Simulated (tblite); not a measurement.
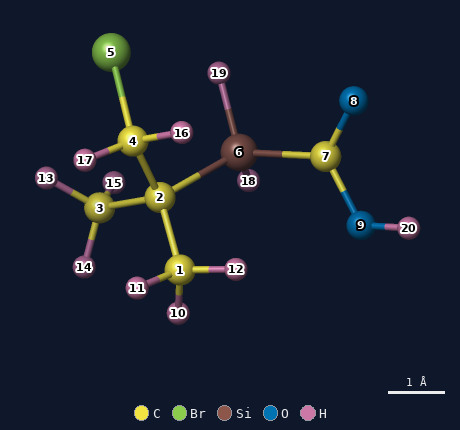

Starting structure of C5H11BrO2Si. Style: ball-and-stick. Shown at a tilt.

The calculation used GFN2-xTB geometry optimisation, gas phase in tblite.

```xyz
20

C    -0.5881   -1.5054    0.0826
C    -0.6525   -0.0049   -0.0099
C    -1.7672    0.4195   -0.8911
C    -0.8897    0.6342    1.3498
Br   -0.9206    2.5385    1.0380
Si    0.9149    0.7573   -0.6375
C     2.4293    0.0087    0.0809
O     3.1571    0.5944    0.9400
O     2.7732   -1.2810   -0.3498
H    -0.8051   -1.9108   -0.9290
H    -1.4107   -1.9213    0.7257
H     0.4014   -1.8737    0.4143
H    -2.5805    0.9951   -0.3410
H    -2.2822   -0.4402   -1.3774
H    -1.4242    1.1532   -1.6798
H     0.0110    0.3329    1.9691
H    -1.8073    0.2801    1.8514
H     0.9513    0.7719   -2.1040
H     0.8792    2.1649   -0.1812
H     3.6054   -1.7027    0.0458
```

Q: What does the optimiser find from here?

A: The energy falls by 171.3 kJ/mol in 206 geometry steps. The largest move after the best rigid fit is that of H20, 1.97 Å. By element the largest moves are H 1.97 Å, O 1.82 Å, Br 0.94 Å, Si 0.57 Å, C 0.38 Å. Near-neighbour distances that change, for instance: Br5–H19 2.206 → 3.152 Å, C3–Br5 2.988 → 3.349 Å, Br5–Si6 3.058 → 3.338 Å, Si6–C7 1.836 → 1.921 Å. Among the angles between lasting bonds that change: C2–Si6–H19 105.5° → 114.3°, C2–C4–H16 104.6° → 111.1°, C2–Si6–C7 113.4° → 107.1°. Among other motions, groups turn about Si6–C7 by about 130°, C2–C3 by about 55°, C2–Si6 by about 35°.

Final geometry:

```xyz
20

C    -0.9664   -1.5282    0.0376
C    -0.7193   -0.0185   -0.0634
C    -1.8891    0.6375   -0.7955
C    -0.6408    0.5055    1.3645
Br   -0.0857    2.3708    1.4317
Si    0.9267    0.3196   -0.9998
C     2.3604   -0.1515    0.1891
O     2.2808   -0.8435    1.1750
O     3.5151    0.3705   -0.2221
H    -1.0789   -1.9611   -0.9537
H    -1.8779   -1.7299    0.6009
H    -0.1373   -2.0221    0.5403
H    -2.8310    0.4199   -0.2910
H    -1.9557    0.2641   -1.8146
H    -1.7660    1.7177   -0.8402
H     0.1016   -0.0428    1.9427
H    -1.6068    0.4592    1.8694
H     1.0062   -0.5953   -2.1432
H     1.1128    1.7081   -1.4072
H     4.2458    0.1306    0.3763
```

After the run, drawn alike:

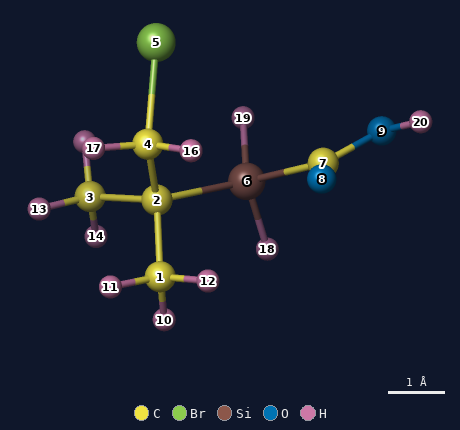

Run time: the GFN2-xTB geometry optimisation behind this (20 atoms in its input) needed 1.7 s on one thread of Arm Neoverse V2, with a peak memory of 0.18 GiB. The host was shared with other jobs, which can slow a run.
